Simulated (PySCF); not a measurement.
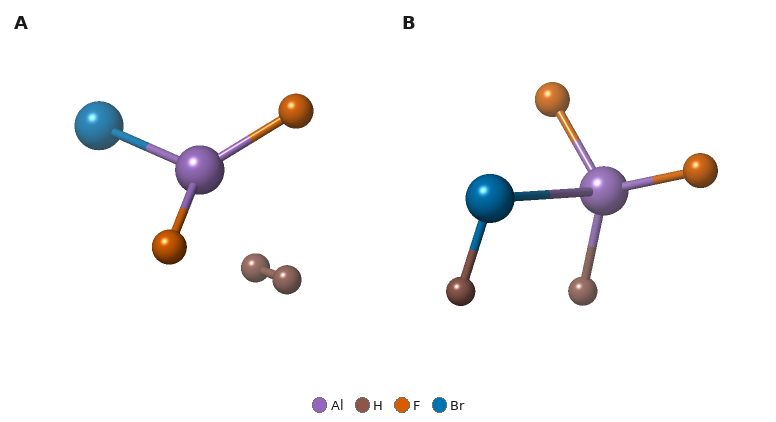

2 stationary structures of one formula. Geometries: PBE0-D4/def2-TZVP. Electronic energies: SPW92 (LDA)/def2-TZVPP (PySCF 2.14.0), without zero-point energy. No frequency run is at hand to confirm each as a minimum.

> Which is lowest in energy, and by how much?

A is lowest (Cs); B lies 1.062 eV above it (Cs).

Two timed runs behind this (inputs of 6 atoms) needed 2.4 s of wall time each, on 4 threads of AMD EPYC 9R45. The hosts were shared with other jobs, which can slow a run.
